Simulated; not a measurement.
## Si on Al(100): change of the work function

Aim: the work function of Al(100) at several coverages of Si (hollow site), and the dipole that each adsorbate carries.

Calculated with an electronic-structure code; plane-wave DFT, PBE, built-in PAW.

### 1. The starting structure

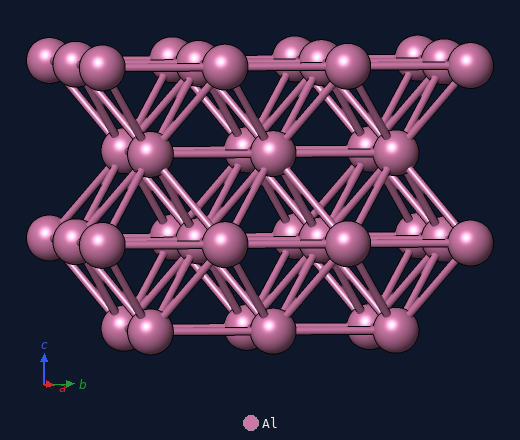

The cell as given, from the side, with the c axis up (aluminium pink). 2×3×1 cells are drawn. Some periodic images of atoms are drawn too.

The cell holds 4 atoms: 4 Al. Its edges and angles: a = 2.864 Å, b = 2.864 Å, c = 24.075 Å, α = 90.0°, β = 90.0°, γ = 90.0°. Vacuum lies along c.

### 2. The clean slab

The bare slab comes first, as the zero from which every change is counted. The two lowest layers are held at bulk places and the upper ones relax. The dipole correction removes the false field that a one-sided slab makes across the periodic vacuum, so each face gets a flat vacuum level of its own.

File input.yaml:

```yaml
crystal:
  lattice:
    - [2.8637824638, 0.0, 0.0]
    - [0.0, 2.8637824638, 0.0]
    - [0.0, 0.0, 24.075]
  atoms:
    - { symbol: Al, position: [0.5, 0.5, 0.3738317757] }
    - { symbol: Al, position: [0.0, 0.0, 0.4579439252] }
    - { symbol: Al, position: [0.5, 0.5, 0.5420560748] }
    - { symbol: Al, position: [0.0, 0.0, 0.6261682243] }
kpoints:
  mp_grid: { grid: [12, 12, 1] }
hamiltonian:
  xc: pbe
scf:
  occupations: { method: fermi_dirac, width: 0.1 }
  convergence: { dr2_threshold: 1.0e-08 }
efield:
  axis: 3
  dipole_correction: true
  ramp_position: 0.97
  ramp_width: 0.06
relax:
  f_tol: 0.02
  max_steps: 60
  constraints: [{ sites: [0, 1] }]
output:
  write_potential: true
  write_density: true
  volumetric_format: npy
```

On the command line:

```bash
dft run input.yaml --threads 2 --pin off --max-ram 4096MiB --backend cpu --events-out ev --progress --plain --runs-dir out
```

Numbers of over 12 decimals in the logs are rounded to 6 here.

Log:

```text
Engine: dft, aarch64-unknown-linux-gnu
Pseudopotentials: kind: paw
Pseudopotential: Al, paw, valence charge 3, recommended cutoff 420 eV (normal), Al.paw
Functional definition: PBE
  parameter kappa = 0.804
  parameter beta = 0.066725
  exchange = pbe_x(kappa = kappa, mu = beta*pi^2/3)
  correlation = pbe_c(beta = beta)
Crystal: 4 atoms, lattice volume = 197.445 Å³
Basis set: ecut = 420 eV, 3877 PW (Γ), exchange–correlation on 40×40×324 points (8 copies of the dense FFT grid, shifted against one another)
Bands: 10, of which v1, the nominal top of the filled ones, is band 6 counted from 1 (5 counted from 0)
Symmetry: 8 space group operations
k-points: 28 of 144
Non-local potential: Al, projectors of the file, l = 0: 2, l = 1: 2, l = 2: 1
PAW form: soft (Blöchl's): semilocal exchange-correlation on the pseudo side does not see the compensation charge
PAW one-centre angular grid: Al, 110 points (default); XC on 64 Gauss nodes
Initial density: superposition of atomic densities (neutral atoms: chi_scale 0, normalization atom), corrected by the library's trained network
Initial wavefunctions: pseudopotential atomic-orbital guess
Functional: x = pbe(κ = 0.804, μ = 0.219515), c = pbe(β = 0.066725)
SCF iter   1: F=—  HF=-2149.073312 eV  |F-HF|=—  |Δ(HF+E_count)|=         —  Δρ=1.35e-3  dr2=4.43e-2  ethr=1.77e-3  p=0.000 e·Å  D=4.85e-14 V/Å  ΔV_dip=-0.00 eV  dr2_dipole=8.88e-8  V_vac-E_F(+/−)=4.19/4.19 eV  ⟨swp⟩=7.7  Hψ=2497  notcnv=0
efield: sawtooth ramp at fractional position 0.9700 (set: `efield.ramp_position`, or a place that a band, a saddle search or an elastic batch's reference lends), width 0.0600; the density the first Hamiltonian is built on has a dipole p = 0.000 e·Å; the dipole correction subtracts the counter field D = 4.85e-14 V/Å, which shifts the + side's vacuum level by -0.00 eV against the − side's; the planar-averaged density in the ramp window peaks in size at 7.4e-6 e/Å³
preconditioner: auto → LDOS  [metal: Δε(μ)=0.111 eV  Ē_g=6.245 eV  σ=0.100 eV  W_gap=0.27  n_scr=12 (ndim 8)  ℏωp=9.2 eV  f_vac=0.539  D(μ)=1.77/eV (n_scr^D=8)  β→1.0]
SCF iter   2: F=—  HF=-2149.069339 eV  |F-HF|=—  |Δ(HF+E_count)|=   3.97e-3  Δρ=3.72e-4  dr2=2.51e-4  ethr=3.69e-4  p=-0.000 e·Å  D=-1.60e-6 V/Å  ΔV_dip=0.00 eV  dr2_dipole=1.12e-7  V_vac-E_F(+/−)=4.30/4.30 eV  ⟨swp⟩=1.2  Hψ=520  notcnv=0
SCF iter   3: F=—  HF=-2149.069584 eV  |F-HF|=—  |Δ(HF+E_count)|=   2.45e-4  Δρ=6.51e-5  dr2=6.56e-5  ethr=2.09e-6  p=0.000 e·Å  D=1.17e-6 V/Å  ΔV_dip=-0.00 eV  dr2_dipole=1.44e-9  V_vac-E_F(+/−)=4.30/4.30 eV  ⟨swp⟩=2.6  Hψ=554  notcnv=0
SCF iter   4: F=—  HF=-2149.069765 eV  |F-HF|=—  |Δ(HF+E_count)|=   1.81e-4  Δρ=1.90e-5  dr2=7.49e-6  ethr=5.47e-7  p=0.000 e·Å  D=1.08e-6 V/Å  ΔV_dip=-0.00 eV  dr2_dipole=3.03e-11  V_vac-E_F(+/−)=4.30/4.30 eV  ⟨swp⟩=1.5  Hψ=319  notcnv=0
SCF iter   5: F=—  HF=-2149.069768 eV  |F-HF|=—  |Δ(HF+E_count)|=   2.21e-6  Δρ=2.85e-6  dr2=1.76e-8  ethr=6.24e-8  p=0.000 e·Å  D=1.02e-7 V/Å  ΔV_dip=-0.00 eV  dr2_dipole=2.53e-10  V_vac-E_F(+/−)=4.30/4.30 eV  ⟨swp⟩=2.1  Hψ=349  notcnv=0
SCF iter   6: F=-2149.069768 eV  HF=-2149.069768 eV  |F-HF|=2.17e-9  |Δ(HF+E_count)|=   1.32e-7  Δρ=9.95e-7  dr2=8.50e-9  ethr=8.33e-11  p=0.000 e·Å  D=2.78e-7 V/Å  ΔV_dip=-0.00 eV  dr2_dipole=9.34e-11  V_vac-E_F(+/−)=4.30/4.30 eV  ⟨swp⟩=10.3  Hψ=2053  notcnv=0
SCF 1 converged in 6 iterations: F = -2149.069768 eV  dr2 = 8.50e-9
  greatest PAW one-centre occupation: 0.476 electrons in one spin orbital (limit 2), on the Al atom at site 0 (counted from 0), in its partial waves of l = 0
relax step   1: F+E_penalty+E_count = -2149.06976777 eV  Δ(F+E_penalty+E_count) = +0.000e0 eV  max|allowed force component| = 8.598e-2 eV/Å  Δτ_max = 0.0000 Å  (6 SCF iters, accepted)
Initial density: handed on by an earlier stage of this run
Initial wavefunctions: those handed on with the density
iter 1 solved again at ethr=3.58e-5 eV; its pass at ethr=3.10e-3 eV (dr2=4.30e-3 eV) is discarded
SCF iter   1: F=—  HF=-2149.070734 eV  |F-HF|=—  |Δ(HF+E_count)|=         —  Δρ=3.87e-4  dr2=4.25e-3  ethr=3.58e-5  p=0.000 e·Å  D=2.79e-7 V/Å  ΔV_dip=-0.00 eV  dr2_dipole=8.48e-4  V_vac-E_F(+/−)=4.30/4.30 eV  ⟨swp⟩=1.1  Hψ=1337  notcnv=0
efield: sawtooth ramp at fractional position 0.9700 (set: `efield.ramp_position`, or a place that a band, a saddle search or an elastic batch's reference lends), width 0.0600; the density the first Hamiltonian is built on has a dipole p = 0.000 e·Å; the dipole correction subtracts the counter field D = 2.79e-7 V/Å, which shifts the + side's vacuum level by -0.00 eV against the − side's; the planar-averaged density in the ramp window peaks in size at 1.1e-7 e/Å³
preconditioner: auto → LDOS  [metal: Δε(μ)=0.091 eV  Ē_g=6.216 eV  σ=0.100 eV  W_gap=0.22  n_scr=12 (ndim 8)  ℏωp=9.2 eV  f_vac=0.537  D(μ)=1.89/eV (n_scr^D=10)  β→1.0]
SCF iter   2: F=—  HF=-2149.070368 eV  |F-HF|=—  |Δ(HF+E_count)|=   3.66e-4  Δρ=2.37e-4  dr2=6.53e-4  ethr=3.54e-5  p=0.000 e·Å  D=5.37e-5 V/Å  ΔV_dip=-0.00 eV  dr2_dipole=5.89e-5  V_vac-E_F(+/−)=4.30/4.30 eV  ⟨swp⟩=2.3  Hψ=395  notcnv=0
SCF iter   3: F=—  HF=-2149.070334 eV  |F-HF|=—  |Δ(HF+E_count)|=   3.37e-5  Δρ=4.24e-5  dr2=3.63e-5  ethr=5.44e-6  p=0.000 e·Å  D=3.76e-4 V/Å  ΔV_dip=-0.01 eV  dr2_dipole=5.08e-6  V_vac-E_F(+/−)=4.29/4.30 eV  ⟨swp⟩=2.6  Hψ=441  notcnv=0
SCF iter   4: F=—  HF=-2149.070508 eV  |F-HF|=—  |Δ(HF+E_count)|=   1.74e-4  Δρ=8.66e-6  dr2=3.60e-7  ethr=3.03e-7  p=0.000 e·Å  D=3.71e-4 V/Å  ΔV_dip=-0.01 eV  dr2_dipole=7.84e-10  V_vac-E_F(+/−)=4.29/4.30 eV  ⟨swp⟩=1.8  Hψ=407  notcnv=0
SCF iter   5: F=—  HF=-2149.070509 eV  |F-HF|=—  |Δ(HF+E_count)|=   2.68e-7  Δρ=2.82e-6  dr2=1.69e-8  ethr=3.00e-9  p=0.000 e·Å  D=3.75e-4 V/Å  ΔV_dip=-0.01 eV  dr2_dipole=8.23e-10  V_vac-E_F(+/−)=4.29/4.30 eV  ⟨swp⟩=2.5  Hψ=523  notcnv=0
SCF iter   6: F=-2149.070509 eV  HF=-2149.070509 eV  |F-HF|=3.51e-9  |Δ(HF+E_count)|=   4.54e-8  Δρ=6.32e-7  dr2=1.37e-9  ethr=8.33e-11  p=0.000 e·Å  D=3.78e-4 V/Å  ΔV_dip=-0.01 eV  dr2_dipole=1.04e-10  V_vac-E_F(+/−)=4.29/4.30 eV  ⟨swp⟩=9.2  Hψ=1838  notcnv=0
SCF 2 converged in 6 iterations: F = -2149.070509 eV  dr2 = 1.37e-9
  greatest PAW one-centre occupation: 0.477 electrons in one spin orbital (limit 2), on the Al atom at site 3 (counted from 0), in its partial waves of l = 0
relax step   2: F+E_penalty+E_count = -2149.07050878 eV  Δ(F+E_penalty+E_count) = -7.410e-4 eV  max|allowed force component| = 1.989e-2 eV/Å  Δτ_max = 0.0157 Å  (6 SCF iters, accepted)
NSCF: frozen V_eff on 28 k-points
the search or the solves at the SCF's close seem to have found levels that the self-consistency loop had missed (the run counts 1). By its estimate they hold under 1e-12 electrons; where the run keeps them, the occupations were computed again with them
WARN: The output density's exchange-correlation potential varies sharply where the density is thin. Do not read a vacuum level from v_tot or v_xc, or from such a field of the output density. On a cell that repeats whose density bears no net charge and no dipole along the vacuum's axis use v_es (v_loc + v_h of the components); under efield.dipole_correction with no amplitude use v_es + v_field, which holds any externa [...]
SCF converged after 6 iterations
Free energy (F): -2149.070509 eV
Harris-Foulkes:  -2149.070509 eV  (|F-HF|=3.51e-9)
Internal energy: -2149.011085 eV  (E = F + TS)
E sigma→0 (E₀):  -2149.040797 eV
Entropy (-TS):   -0.059424 eV (-14.856 meV/atom)
Fermi energy:    -0.147918 eV
Dipole field:    D = 0.000364 V/Å  (p = 0.000397 e·Å, saw-weighted, corrected)
Work function:   Φ+ = 4.2929 eV   Φ− = 4.3016 eV
Levels:          The Fermi level and band energies are counted from a zero that moves with the ramp; work functions are not
--- Per-component energies (eV) ---
  E_band       = -50.329324
  E_kinetic    = 85.713780
  E_local      = -2761.718043  (includes V_loc(G=0)·N_el)
  E_nonlocal   = 41.955323
  E_hartree    = 1354.964325
  E_xc         = -155.889557
  E_vxc        = -111.721352  (∫ρ·V_xc dr)
  E_paw        = -1869.136310  (= ΣΔE_a)
  E_vpaw       = -14.488216  (= ΣTr[D̂ρ^β])
  E_aug_tail   = -0.000009  (compensation charges beyond the density's cutoff)
  E_efield     = 0.000000  (sawtooth field / dipole correction)
  E_vefield    = 0.000005  (∫n·V_field dr)
  E_ewald      = 1155.099405
  E_smearing   = -0.059424  (= −TS)
  E_closure    = -0.000000  (closes the sum)
  Σ components = -2149.070509   (vs F -2149.070509, Δ=0.00e0)
--- Forces (eV/Å), atoms counted from 1 ---
  atom   1  Al     0.00000000     0.00000000    -0.04353659
  atom   2  Al     0.00000000     0.00000000     0.03675531
  atom   3  Al    -0.00000000     0.00000000     0.01989361
  atom   4  Al     0.00000000     0.00000000    -0.01311337
  max |Σ_I F_I| component: 1.04e-6 eV/Å
--- Band table (eV; the first three rows and the last of 28) ---
  k-point 0: bands = ["-10.7344", "-9.3519", "-7.2434", "-4.4197", "-2.1006", "1.3274", "3.2832", "4.1394", "4.3751", "5.5434"]
  k-point 1: bands = ["-10.6095", "-9.2280", "-7.1208", "-4.2979", "-1.9846", "1.4396", "3.4047", "3.5200", "4.2685", "4.4924"]
  k-point 2: bands = ["-10.2356", "-8.8569", "-6.7537", "-3.9335", "-1.6377", "1.1533", "1.8770", "2.5034", "3.7893", "4.4870"]
  k-point 27: bands = ["-2.5943", "-2.5943", "-1.3140", "-1.3140", "-1.2842", "-1.2630", "0.1501", "0.1695", "0.6486", "0.6486"]
--- Relaxed structure (2 steps of the walk, 2 accepted, 0 SCFs on fresh bases) ---
  F+E_penalty+E_count = -2149.07050878 eV   max|allowed force component| = 1.989e-2 eV/Å
  atoms:
    - { symbol: Al, position: [0.5, 0.5, 0.373832] }
    - { symbol: Al, position: [0.0, 0.0, 0.457944] }
    - { symbol: Al, position: [0.5, 0.5, 0.541405] }
    - { symbol: Al, position: [0, 0.0, 0.626621] }
```

Run time: 11 s. Hardware: 2 threads of Arm Neoverse N1, shared host; peak memory 0.37 GiB.

Step by step:

```tsv
step	energy less that of the first step (eV)	largest force component (eV/Å)
1	0.0000	0.0860
2	-0.0007	0.0199
```

The run keeps the 8 symmetry operations that it works with, so distortions that break them were not tested.

The atoms that moved most (Å):

```tsv
atom	dx	dy	dz	length
Al3	0.000	0.000	-0.016	0.016
Al4	0.000	0.000	0.011	0.011
```

The relaxed structure:

```xyz
4
Lattice="2.8638 0.0000 0.0000 0.0000 2.8638 0.0000 0.0000 0.0000 24.0750" Properties=species:S:1:pos:R:3
Al    1.4319    1.4319    9.0000
Al    0.0000    0.0000   11.0250
Al    1.4319    1.4319   13.0343
Al    0.0000    0.0000   15.0859
```

Numbers from this step:

- energy at zero smearing: -2149.0408 eV
- work function, upper face: 4.293 eV
- dipole along the normal: 3.97e-4 e·Å

Running mean over 2.025 Å of the planar mean; the ramp of the sawtooth is left out. Electron's electrostatic potential energy less the Fermi level against z:

```tsv
z (Å)	electron's electrostatic potential energy less the Fermi level (eV)
3	4.30
4	4.30
5	4.30
6	4.23
7	3.50
8	-0.524
9	-4.18
10	-4.56
11	-4.58
12	-4.62
13	-4.56
14	-4.45
15	-4.25
16	-0.942
17	3.30
18	4.21
19	4.29
20	4.29
21	4.29
```

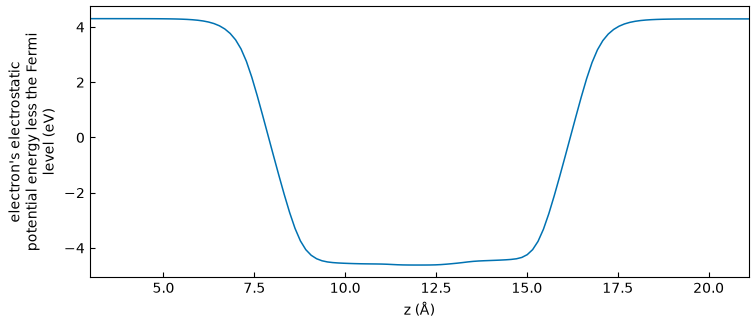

Electron's electrostatic potential energy less the Fermi level, plotted against z.

The relaxation took 2 steps and lowered the energy by 7.4e-4 eV; the largest force on the free atoms ends at 0.020 eV/Å.

The work function of the upper face is 4.29 eV.

(Part 1 of 4 ends here.)

[Logs are printed without paths, hosts, clocks, repeated set-up lines and the standing remarks that a program may print on its own settings, such as how far it seeks lower states.]

[Hosts, paths, dates, database ids (printed as entryN), source tags and the programs' standing remarks are cut or masked in the printed files.]

[Maps of the electrostatic potential energy from the program leave out the sawtooth potential of an applied field or a dipole correction, so their vacuum need not be flat; planar profiles and work functions include it.]
